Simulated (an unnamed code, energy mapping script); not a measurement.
## CrTe2 in the CdI2 structure: exchange couplings from total energies

Aim: the exchange couplings of CrTe2 in the CdI2 structure from the energies of a few collinear orders, and the ordering temperature that they give.

Program: the unnamed code. Level of theory: PBE with U = 3.5 eV on Cr d, ortho-atomic projectors; plane waves, U on orthogonalised atomic orbitals unless named otherwise, collinear spin, no spin–orbit coupling. Results are calculated unless marked as measured.

In doubt: warnings of the run leave room for a lower electronic state (steps 3, 4), so energies may not be the lowest and differences between runs may mislead.

**1. The starting structure**

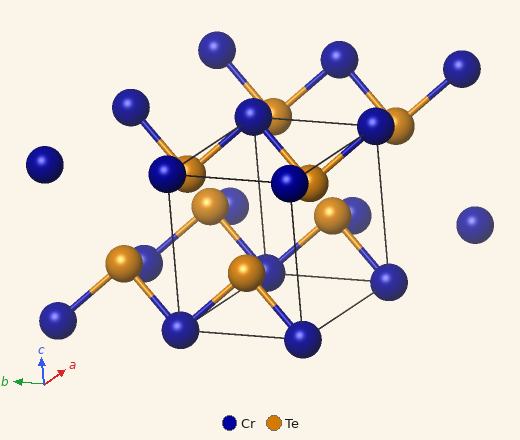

The starting structure, seen from a free direction (chromium blue, tellurium orange). 2×2×1 cells are drawn. Bonds to atoms that aren't drawn are left out. Some periodic images of atoms are drawn too.

This cell was built for the study (CdI2 prototype, lattice guessed from radii), not taken from an experiment; the compound need not form in this structure.

The cell was relaxed beforehand in the unnamed code under PBE with U = 3.5 eV on Cr d, ortho-atomic projectors, D3(BJ) dispersion, from parallel moments.

A Hubbard U penalises fractional filling of the shell. It raises the cost of virtual hops to the neighbours, so couplings that rest on such hops usually weaken.

**2. Run 1 (parallel; cell A, 6 atoms)**

The parallel order is the zero of energy for this cell and mesh.

The input, input.yaml:

```yaml
crystal:
  lattice:
    - [-3.893101, -2.8585e-05, 0.0]
    - [0.0, 0.0, -5.876089462]
    - [4.9512e-05, -6.743048731, 0.0]
  atoms:
    - { symbol: Cr, position: [0.5, 0.0, 0.5], spin: 0.05 }
    - { symbol: Cr, position: [0.0, 0.0, 0.0], spin: 0.05 }
    - { symbol: Te, position: [0.500000001, 0.736457963, 0.166666666] }
    - { symbol: Te, position: [0.0, 0.736457963, 0.666666666] }
    - { symbol: Te, position: [0.0, 0.263542037, 0.333333334] }
    - { symbol: Te, position: [0.499999999, 0.263542037, 0.833333334] }
magnetization:
  spin_polarized: true
kpoints:
  mp_grid: { grid: [9, 6, 6] }
hamiltonian:
  xc: pbe
  hubbard:
    sites: [{ species: Cr, l: d, u_eff: 3.5 }]
    projectors: ortho-atomic
scf:
  occupations: { method: fermi_dirac, width: 0.05 }
  max_iter: 100
output:
  eigenvalues: true
```

Run with:

```
> dft run input.yaml --threads 4 --pin off --max-ram 8192MiB --backend cpu --events-out ev --progress --plain --runs-dir out
```

Numbers of over 12 decimals in the logs are rounded to 6 here.

Log:

```text
Engine: dft, x86_64-unknown-linux-gnu
Pseudopotentials: kind: paw
Pseudopotential: Cr, paw, valence charge 14, recommended cutoff 420 eV (normal), Cr.paw
Pseudopotential: Te, paw, valence charge 16, recommended cutoff 420 eV (normal), Te.paw
Functional definition: PBE
  parameter kappa = 0.804
  parameter beta = 0.066725
  exchange = pbe_x(kappa = kappa, mu = beta*pi^2/3)
  correlation = pbe_c(beta = beta)
Crystal: 6 atoms, lattice volume = 154.255 Å³
Basis set: ecut = 420 eV, 3017 PW (Γ)
Bands: 56, of which v1, the nominal top of the filled ones, is band 46 counted from 1 (45 counted from 0)
Symmetry: 8 space group operations
Space group: P-3m1 (ITA 164), of the structure as read, at distance tolerance 5.4e-5 Å
Magnetic group: BNS 164.85 (UNI 1315), of the structure as read, at distance tolerance 5.4e-5 Å
k-points: 100 of 324
Non-local potential: Cr, projectors of the file, l = 0: 3, l = 1: 2, l = 2: 3, l = 3: 1
Non-local potential: Te, projectors of the file, l = 0: 2, l = 1: 2, l = 2: 2, l = 3: 2
PAW form: soft (Blöchl's): semilocal exchange-correlation on the pseudo side does not see the compensation charge
PAW one-centre angular grid: Cr, 590 points (default); XC on 64 Gauss nodes
PAW one-centre angular grid: Te, 590 points (default); XC on 64 Gauss nodes
Initial density: superposition of atomic densities (chi_scale 0.1, normalization cell)
Starting moments: Σ|m| = 0.1 μB on 2 of 6 sites
Initial wavefunctions: pseudopotential atomic-orbital guess
Functional: x = pbe(κ = 0.804, μ = 0.219515), c = pbe(β = 0.066725)
SCF iter   1: F=—  HF=-34670.134539 eV  |F-HF|=—  |Δ(HF+E_count)|=         —  Δρ=7.37e-2 (↑7.29e-2 ↓7.37e-2)  dr2=4.36e1  dr2_m=6.42e-4  M=0.133 μB ∫|m|=0.167 μB  β_m=1.00  ethr=3.10e-3  ⟨swp⟩=7.6  Hψ=42086  notcnv=0
preconditioner: auto → Kerker (q_TF=auto, 2.503 Å⁻¹)  [metal: Δε(μ)=0.007 eV  Ē_g=7.011 eV  σ=0.050 eV  W_gap=0.03  n_scr=42 (ndim 8)  ℏωp=17.9 eV  f_vac=0.003  D(μ)=4.50/eV (n_scr^D=34)]
spin=Collinear: Kerker preconditioning applied to the charge; magnetization (m = ρ↑ − ρ↓) channel mixes plain (no charge-response kernel on spin).
SCF iter   2: F=—  HF=-34666.558710 eV  |F-HF|=—  |Δ(HF+E_count)|=    3.58e0  Δρ=4.63e-2 (↑4.63e-2 ↓3.08e-2)  dr2=1.35e1  dr2_m=1.01e-1  M=0.566 μB ∫|m|=0.632 μB  β_m=1.00  ethr=3.10e-3  ⟨swp⟩=3.8  Hψ=26613  notcnv=0  defer=311
SCF iter   3: F=—  HF=-34666.017091 eV  |F-HF|=—  |Δ(HF+E_count)|=   5.42e-1  Δρ=2.42e-2 (↑1.06e-2 ↓2.42e-2)  dr2=1.08e0  dr2_m=2.76e-1  M=1.298 μB ∫|m|=1.477 μB  β_m=1.00  ethr=3.10e-3  ⟨swp⟩=3.0  Hψ=17253  notcnv=0  defer=382
SCF iter   4: F=—  HF=-34667.227427 eV  |F-HF|=—  |Δ(HF+E_count)|=    1.21e0  Δρ=7.73e-2 (↑7.73e-2 ↓1.32e-2)  dr2=1.54e1  dr2_m=1.91e0  M=3.311 μB ∫|m|=3.510 μB  β_m=1.00  ethr=1.18e-3  ⟨swp⟩=3.0  Hψ=23132  notcnv=0  defer=382
SCF iter   5: F=—  HF=-34667.575246 eV  |F-HF|=—  |Δ(HF+E_count)|=   3.48e-1  Δρ=3.35e-2 (↑3.35e-2 ↓2.73e-2)  dr2=2.68e-1  dr2_m=1.27e0  M=4.654 μB ∫|m|=5.345 μB  β_m=1.00  ethr=1.18e-3  ⟨swp⟩=3.0  Hψ=24161  notcnv=0  defer=371
SCF iter   6: F=—  HF=-34669.029092 eV  |F-HF|=—  |Δ(HF+E_count)|=    1.45e0  Δρ=2.77e-2 (↑2.77e-2 ↓5.06e-3)  dr2=1.19e0  dr2_m=3.60e-1  M=5.192 μB ∫|m|=6.433 μB  β_m=1.00  ethr=2.92e-4  ⟨swp⟩=2.9  Hψ=23263  notcnv=0  defer=375
SCF iter   7: F=—  HF=-34670.077640 eV  |F-HF|=—  |Δ(HF+E_count)|=    1.05e0  Δρ=1.18e-2 (↑1.18e-2 ↓3.51e-3)  dr2=1.70e-1  dr2_m=7.82e-2  M=5.339 μB ∫|m|=6.982 μB  β_m=0.30  ethr=2.92e-4  ⟨swp⟩=2.9  Hψ=19862  notcnv=0  defer=349
Mixer restart at iter 7: flushing history
spin-set hold released at iteration 7 (site moments contracting): the magnetisation degrees of freedom join the quasi-Newton model from the next iteration; the mixer history was flushed
SCF iter   8: F=—  HF=-34670.943248 eV  |F-HF|=—  |Δ(HF+E_count)|=   8.66e-1  Δρ=8.24e-3 (↑8.24e-3 ↓8.23e-3)  dr2=1.11e-2  dr2_m=9.26e-2  M=5.427 μB ∫|m|=7.242 μB  β_m=0.65  ethr=1.85e-4  ⟨swp⟩=2.5  Hψ=17570  notcnv=0  defer=437
SCF iter   9: F=—  HF=-34672.256888 eV  |F-HF|=—  |Δ(HF+E_count)|=    1.31e0  Δρ=2.54e-2 (↑2.54e-2 ↓1.91e-3)  dr2=1.04e0  dr2_m=2.35e-1  M=5.808 μB ∫|m|=8.286 μB  β_m=0.65  ethr=1.20e-5  ⟨swp⟩=3.5  Hψ=26034  notcnv=0  defer=610
[...]
SCF 1 converged in 17 iterations: F = -34672.236895 eV  dr2 = 3.81e-9
  greatest PAW one-centre occupation: 1.000 electrons in one spin orbital (limit 2), on the Cr atom at site 1 (counted from 0), in its partial waves of l = 0
Initial density: read from a saved state, or passed on in memory by an earlier SCF of this step, an earlier step, the calling program or the single point that the run made first
Starting moments: Σ|m| = 0.1 μB on 2 of 6 sites; this step starts from the density that it was given
[...]
preconditioner: auto → Kerker (q_TF=auto, 2.503 Å⁻¹)  [metal: Δε(μ)=0.005 eV  Ē_g=7.769 eV  σ=0.050 eV  W_gap=0.02  n_scr=42 (ndim 8)  ℏωp=17.9 eV  f_vac=0.011  D(μ)=3.17/eV (n_scr^D=16)]
spin=Collinear: Kerker preconditioning applied to the charge; magnetization (m = ρ↑ − ρ↓) channel mixes plain (no charge-response kernel on spin).
[...]
SCF iter   3: F=—  HF=-34672.236848 eV  |F-HF|=—  |Δ(HF+E_count)|=   4.39e-3  Δρ=4.01e-4 (↑4.01e-4 ↓7.64e-5)  dr2=3.44e-4  dr2_m=7.45e-5  M=5.823 μB ∫|m|=8.972 μB  ethr=1.09e-6  ⟨swp⟩=1.0  Hψ=26342  notcnv=0
SCF iter   4: F=—  HF=-34672.236895 eV  |F-HF|=—  |Δ(HF+E_count)|=   4.70e-5  Δρ=1.16e-5 (↑1.16e-5 ↓9.08e-6)  dr2=4.39e-7  dr2_m=7.87e-8  M=5.822 μB ∫|m|=8.988 μB  ethr=3.74e-7  ⟨swp⟩=1.0  Hψ=23200  notcnv=0
SCF iter   5: F=-34672.236895 eV  HF=-34672.236895 eV  |F-HF|=1.37e-9  |Δ(HF+E_count)|=   3.72e-8  Δρ=9.27e-7 (↑9.27e-7 ↓6.06e-7)  dr2=2.08e-9  dr2_m=4.27e-10  M=5.822 μB ∫|m|=8.989 μB  ethr=1.09e-10  ⟨swp⟩=1.9  Hψ=27075  notcnv=0
SCF iter   6: F=-34672.236895 eV  HF=-34672.236895 eV  |F-HF|=1.30e-9  |Δ(HF+E_count)|=  8.00e-11  Δρ=9.20e-7 (↑9.20e-7 ↓6.06e-7)  dr2=2.02e-9  dr2_m=4.31e-10  M=5.822 μB ∫|m|=8.989 μB  ethr=2.26e-12  ⟨swp⟩=1.7  Hψ=37633  notcnv=0
SCF 2 converged in 6 iterations: F = -34672.236895 eV  dr2 = 2.02e-9
SCF iter   1: F=—  HF=-34671.064065 eV  |F-HF|=—  |Δ(HF+E_count)|=         —  Δρ=2.00e-2 (↑2.00e-2 ↓8.05e-4)  dr2=6.27e-1  dr2_m=1.44e-1  M=5.637 μB ∫|m|=8.384 μB  ethr=1.09e-6  ⟨swp⟩=1.3  Hψ=79646  notcnv=0
preconditioner: auto → Kerker (q_TF=auto, 2.503 Å⁻¹)  [metal: Δε(μ)=0.017 eV  Ē_g=7.772 eV  σ=0.050 eV  W_gap=0.08  n_scr=42 (ndim 8)  ℏωp=17.9 eV  f_vac=0.011  D(μ)=3.09/eV (n_scr^D=16)]
spin=Collinear: Kerker preconditioning applied to the charge; magnetization (m = ρ↑ − ρ↓) channel mixes plain (no charge-response kernel on spin).
SCF iter   2: F=—  HF=-34672.239861 eV  |F-HF|=—  |Δ(HF+E_count)|=         —  Δρ=5.82e-3 (↑5.82e-3 ↓3.42e-3)  dr2=1.79e-1  dr2_m=4.43e-3  M=5.770 μB ∫|m|=8.751 μB  ethr=1.09e-6  ⟨swp⟩=1.2  Hψ=49277  notcnv=0
SCF iter   3: F=—  HF=-34672.238623 eV  |F-HF|=—  |Δ(HF+E_count)|=   1.24e-3  Δρ=9.10e-4 (↑9.10e-4 ↓5.06e-4)  dr2=1.03e-2  dr2_m=1.61e-4  M=5.826 μB ∫|m|=8.980 μB  ethr=1.09e-6  ⟨swp⟩=1.0  Hψ=37587  notcnv=0
SCF iter   4: F=—  HF=-34672.236878 eV  |F-HF|=—  |Δ(HF+E_count)|=   1.74e-3  Δρ=7.34e-5 (↑7.34e-5 ↓7.14e-5)  dr2=7.94e-6  dr2_m=5.50e-6  M=5.822 μB ∫|m|=8.982 μB  ethr=1.09e-6  ⟨swp⟩=1.0  Hψ=23654  notcnv=0
SCF iter   5: F=-34672.236895 eV  HF=-34672.236895 eV  |F-HF|=1.86e-8  |Δ(HF+E_count)|=   1.70e-5  Δρ=3.43e-6 (↑2.79e-6 ↓3.43e-6)  dr2=2.88e-8  dr2_m=5.09e-9  M=5.822 μB ∫|m|=8.989 μB  ethr=1.09e-10  ⟨swp⟩=2.7  Hψ=36551  notcnv=0
SCF iter   6: F=-34672.236895 eV  HF=-34672.236895 eV  |F-HF|=1.85e-8  |Δ(HF+E_count)|=  6.55e-11  Δρ=3.43e-6 (↑2.79e-6 ↓3.43e-6)  dr2=2.86e-8  dr2_m=5.11e-9  M=5.822 μB ∫|m|=8.989 μB  ethr=3.13e-11  ⟨swp⟩=1.2  Hψ=42963  notcnv=0
SCF 3 converged in 6 iterations: F = -34672.236895 eV  dr2 = 2.86e-8
an SCF from another whole filling of 2 corrected shells (2 electrons), with the run's symmetry operations kept, reached no lower state that the run goes on to. This is no proof of a minimum. Whole fillings of corrected shells: 2 of 2 tried, 0 with no close
SCF converged after 17 iterations
Magnetization: 5.8218 μB (48.9109 up, 43.0891 down)
Absolute magnetization: 8.9977 μB (∫|ρ↑−ρ↓|, with the PAW one-centre terms)
Spin contamination: 1.1096 ħ² per cell (⟨S²⟩ above its minimum at these occupations)
Per-site moments (μB) at R_I (Å): [(3.403186, 1.125923), (3.403186, 1.125923), (-0.242858, 1.125923), (-0.242858, 1.125923), (-0.242858, 1.125923), (-0.242858, 1.125923)]
Free energy (F): -34672.236895 eV
Harris-Foulkes:  -34672.236895 eV  (|F-HF|=1.06e-9)
Internal energy: -34672.213328 eV  (E = F + TS)
E sigma→0 (E₀):  -34672.225111 eV
Entropy (-TS):   -0.023567 eV (-3.928 meV/atom)
Fermi energy:    10.248245 eV
--- Per-component energies (eV) ---
  E_band       = -1448.598217
  E_kinetic    = 1408.002060
  E_local      = -8367.288807  (includes V_loc(G=0)·N_el)
  E_nonlocal   = -1071.678276
  E_hartree    = 4687.484679
  E_xc         = -774.266111
  E_vxc        = -769.787514  (∫ρ·V_xc dr)
  E_hubbard    = 3.419024  (on-site DFT+U / exact-exchange correction)
  E_vhub       = -10.484554  (the Hubbard potential's part of the band-sum identity)
  E_paw        = -21048.984563  (= ΣΔE_a)
  E_vpaw       = -2012.334456  (= ΣTr[D̂ρ^β])
  E_aug_tail   = -0.000038  (compensation charges beyond the density's cutoff)
  E_ewald      = -9508.901296
  E_smearing   = -0.023567  (= −TS)
  E_closure    = 0.000000  (closes the sum)
  Σ components = -34672.236895   (vs F -34672.236895, Δ=0.00e0)
--- Band table (eV; the first three rows and the last of 200) ---
  k-point 0 ↑: bands = [... 42 lower, 8.1087, 8.1418, 8.1686, 8.8104, 8.8264, 11.2712, 11.3835, 11.3851, ... 6 higher]
  k-point 1 ↑: bands = [... 42 lower, 7.9561, 8.1187, 8.2997, 9.0445, 9.0454, 10.7603, 11.1227, 11.4632, ... 6 higher]
  k-point 2 ↑: bands = [... 42 lower, 7.8750, 8.0413, 8.5271, 9.5020, 9.5216, 9.6854, 10.6027, 10.9486, ... 6 higher]
  k-point 99 ↓: bands = [... 42 lower, 9.9655, 9.9655, 13.1225, 13.1225, 13.8911, 13.8911, 14.3150, 14.3150, ... 6 higher]
Occupation matrices written to <dir>
```

Wall time 7.7 min (4 threads of Intel Xeon at 2.70GHz, shared host); peak memory 4.2 GiB; 28 min of CPU time.

Reading the cycles: dr2 is the Hartree energy of the density residual (eV), the measure of convergence; HF is the Harris–Foulkes estimate of the energy, which meets the free energy F at convergence.

The run ends ferromagnetic.

**3. Order 2: compensated +−, cell A of 6 atoms**

This order reverses 4 of the 6 neighbours at 3.89 Å and 0 of the 2 neighbours at 5.88 Å, counted for an average magnetic atom.

Changes to input.yaml since step 2:

```diff
@@ -7,3 +7,3 @@
     - { symbol: Cr, position: [0.5, 0.0, 0.5], spin: 0.05 }
-    - { symbol: Cr, position: [0.0, 0.0, 0.0], spin: 0.05 }
+    - { symbol: Cr, position: [0.0, 0.0, 0.0], spin: -0.05 }
     - { symbol: Te, position: [0.500000001, 0.736457963, 0.166666666] }
```

Log:

```text
[...]
Crystal: 6 atoms, lattice volume = 154.255 Å³
Basis set: ecut = 420 eV, 3017 PW (Γ)
Bands: 56, of which v1, the nominal top of the filled ones, is band 46 counted from 1 (45 counted from 0)
Symmetry: 4 space group operations
[...]
k-points: 100 of 324
[...]
Starting moments: Σ|m| = 0.1 μB on 2 of 6 sites
Starting magnetic order: antiferromagnet; a translation exchanges its spin sublattices: spin-degenerate at every k-point
[...]
the translation (0.5, 0, 0.5) carries every atom to within crystal.symmetry.tolerance of an atom of its element with the starting moment reversed, but both spin channels are solved: the dense FFT box has an odd point count along it
SCF iter   1: F=—  HF=-34670.136681 eV  |F-HF|=—  |Δ(HF+E_count)|=         —  Δρ=7.33e-2 (↑7.33e-2 ↓7.33e-2)  dr2=4.36e1  dr2_m=8.41e-3  M=-0.000 μB ∫|m|=0.278 μB  β_m=1.00  ethr=3.10e-3  ⟨swp⟩=7.5  Hψ=42134  notcnv=0  defer=2
[...]
SCF iter  18: F=-34672.137966 eV  HF=-34672.137966 eV  |F-HF|=5.22e-9  |Δ(HF+E_count)|=   9.31e-9  Δρ=1.30e-6 (↑1.30e-6 ↓1.17e-6)  dr2=1.76e-8  dr2_m=1.51e-10  M=-0.000 μB ∫|m|=8.428 μB  ethr=1.09e-10  ⟨swp⟩=11.4  Hψ=32817  notcnv=0
SCF 1 converged in 18 iterations: F = -34672.137966 eV  dr2 = 1.76e-8
[...]
WARN: an SCF from ferromagnetic starting moments (-3.49, -3.49, 0.00, 0.00, 0.00, 0.00 Bohr magnetons, atom by atom) was not made, by what the run has read of turns of its moments that order reads lower: the deck asks for what bars it, or types moments that do (magnetization.spin_polarized, in the input reference, names some of the keys), or the run goes by scf.lower_state_search: light, the default, which as a rule tries one only behind a close that has lost an order of both signs, or on which an open d or half-filled 4f shell of a PAW file has lost a moment that was set nearer to Hund's than to what is left; [rest of the remark cut]
SCF converged after 18 iterations
Magnetization: -0.0000 μB (46.0000 up, 46.0000 down)
Absolute magnetization: 8.4486 μB (∫|ρ↑−ρ↓|, with the PAW one-centre terms)
[...]
Per-site moments (μB) at R_I (Å): [(3.418919, 1.125923), (-3.418926, 1.125923), (0.076778, 1.125923), (-0.076777, 1.125923), (-0.076777, 1.125923), (0.076778, 1.125923)]
Free energy (F): -34672.137966 eV
[...]
Internal energy: -34672.110801 eV  (E = F + TS)
E sigma→0 (E₀):  -34672.124383 eV
Entropy (-TS):   -0.027165 eV (-4.528 meV/atom)
Fermi energy:    10.297308 eV
[...]
--- Band table (eV; the first three rows and the last of 200) ---
  k-point 0 ↑: bands = [... 42 lower, 9.1260, 9.7977, 11.2642, 11.2677, 11.6982, 12.1371, 12.1660, 13.2126, ... 6 higher]
  k-point 1 ↑: bands = [... 42 lower, 9.2607, 9.8047, 10.6300, 11.0054, 11.5885, 12.1647, 12.3597, 13.2260, ... 6 higher]
  k-point 2 ↑: bands = [... 42 lower, 9.2768, 9.8575, 9.9341, 10.5687, 11.0897, 12.2825, 12.6185, 13.2483, ... 6 higher]
  k-point 99 ↓: bands = [... 42 lower, 9.3800, 9.4616, 9.5911, 9.9556, 10.0759, 11.6634, 11.8539, 13.6775, ... 6 higher]
Occupation matrices written to <dir>
```

The job ended after 70 s (4 threads; peak memory 1.7 GiB; 4.3 min of CPU time).

The run ends antiferromagnetic, 50.36 meV a magnetic atom above the parallel order of its cell (energies taken at zero occupation width, not the printed F).

**4. Parallel start in cell B (6 atoms)**

A new cell needs its own zero of energy.

This run holds the same structure in another cell (b 5.876 → 3.893 Å, c 6.743 → 11.752 Å, γ 90.0 → 120.0°).

input.yaml, the sections that differ from step 3:

```yaml
crystal:
  lattice:
    - [3.893101, 2.8585e-05, 0.0]
    - [-1.946575256, 3.371510073, 0.0]
    - [0.0, 0.0, 11.752178924]
  atoms:
    - { symbol: Cr, position: [0.0, 0.0, 0.0], spin: 0.05 }
    - { symbol: Cr, position: [0.0, 0.0, 0.5], spin: 0.05 }
    - { symbol: Te, position: [0.333333333, 0.666666667, 0.131771018] }
    - { symbol: Te, position: [0.333333333, 0.666666667, 0.631771018] }
    - { symbol: Te, position: [0.666666667, 0.333333333, 0.368228982] }
    - { symbol: Te, position: [0.666666667, 0.333333333, 0.868228982] }
kpoints:
  mp_grid: { grid: [11, 11, 3] }
# magnetization, hamiltonian, scf, output: as in step 3
```

Log:

```text
[...]
Crystal: 6 atoms, lattice volume = 154.255 Å³
Basis set: ecut = 420 eV, 3075 PW (Γ)
Bands: 56, of which v1, the nominal top of the filled ones, is band 46 counted from 1 (45 counted from 0)
Symmetry: 24 space group operations
[...]
k-points: 42 of 363
[...]
Starting moments: Σ|m| = 0.1 μB on 2 of 6 sites
[...]
k-point 1 ↑: bands = [... 42 lower, 8.1696, 8.2902, 10.4084, 10.9938, 10.9938, 11.2278, 11.2278, 11.6418, ... 6 higher]
  k-point 2 ↑: bands = [... 42 lower, 8.1147, 8.8203, 9.2548, 10.6715, 10.8582, 10.9411, 11.0868, 11.6417, ... 6 higher]
  k-point 41 ↓: bands = [... 42 lower, 9.4751, 9.7249, 13.7188, 13.8575, 13.9298, 14.0721, 14.1168, 14.2481, ... 6 higher]
Occupation matrices written to <dir>
[key lines of the parts left out:]
SCF converged after 16 iterations
Magnetization: 5.7356 μB (48.8678 up, 43.1322 down)
Free energy (F): -34672.237129 eV
Fermi energy:    10.252081 eV
```

Wall time 5.7 min (4 threads); peak memory 4.2 GiB.

The run ends ferromagnetic. For each magnetic atom its energy differs from the parallel run of the first cell by 0.14 meV, an error that one common reference would have brought in.

**5. Compensated +− start in cell B (6 atoms)**

This order reverses 0 of the 6 neighbours at 3.89 Å and 2 of the 2 neighbours at 5.88 Å, counted for an average magnetic atom.

Changes to input.yaml since step 4:

```diff
@@ -7,3 +7,3 @@
     - { symbol: Cr, position: [0.0, 0.0, 0.0], spin: 0.05 }
-    - { symbol: Cr, position: [0.0, 0.0, 0.5], spin: 0.05 }
+    - { symbol: Cr, position: [0.0, 0.0, 0.5], spin: -0.05 }
     - { symbol: Te, position: [0.333333333, 0.666666667, 0.131771018] }
```

Log:

```text
[...]
Crystal: 6 atoms, lattice volume = 154.255 Å³
Basis set: ecut = 420 eV, 3075 PW (Γ)
Bands: 56, of which v1, the nominal top of the filled ones, is band 46 counted from 1 (45 counted from 0)
Symmetry: 12 space group operations
[...]
k-points: 42 of 363
[...]
Starting moments: Σ|m| = 0.1 μB on 2 of 6 sites
[...]
k-point 1 ↑: bands = [... 42 lower, 10.7977, 10.7977, 11.1932, 11.1932, 11.4659, 12.6685, 12.6685, 13.6762, ... 6 higher]
  k-point 2 ↑: bands = [... 42 lower, 10.3452, 10.5828, 10.8215, 11.1017, 11.7027, 12.4653, 12.5937, 13.6481, ... 6 higher]
  k-point 41 ↓: bands = [... 42 lower, 8.2155, 8.3783, 8.7787, 9.3490, 9.6954, 11.6189, 11.7389, 13.9601, ... 6 higher]
Occupation matrices written to <dir>
[key lines of the parts left out:]
SCF converged after 17 iterations
Magnetization: 0.0000 μB (46.0000 up, 46.0000 down)
Free energy (F): -34672.392048 eV
Fermi energy:    10.292130 eV
```

Elapsed: 13 s, on 4 threads; peak memory 0.98 GiB.

The run ends antiferromagnetic, 77.95 meV a magnetic atom below the parallel order of its cell (energies taken at zero occupation width, not the printed F).

[end of part 1 of 2]

[Logs and program files are shortened in this print: banners, set-up blocks, solver, clock and traceback lines can be left out without a mark of their own.]

[Logs are printed without paths, hosts, clocks, repeated set-up lines and the standing remarks that a program may print on its own settings, such as how far it seeks lower states.]

[Hosts, paths, dates, database ids (printed as entryN), source tags and the programs' standing remarks are cut or masked in the printed files.]

[Where a cell is said to come from a database of computed structures, the database is the Materials Project.]
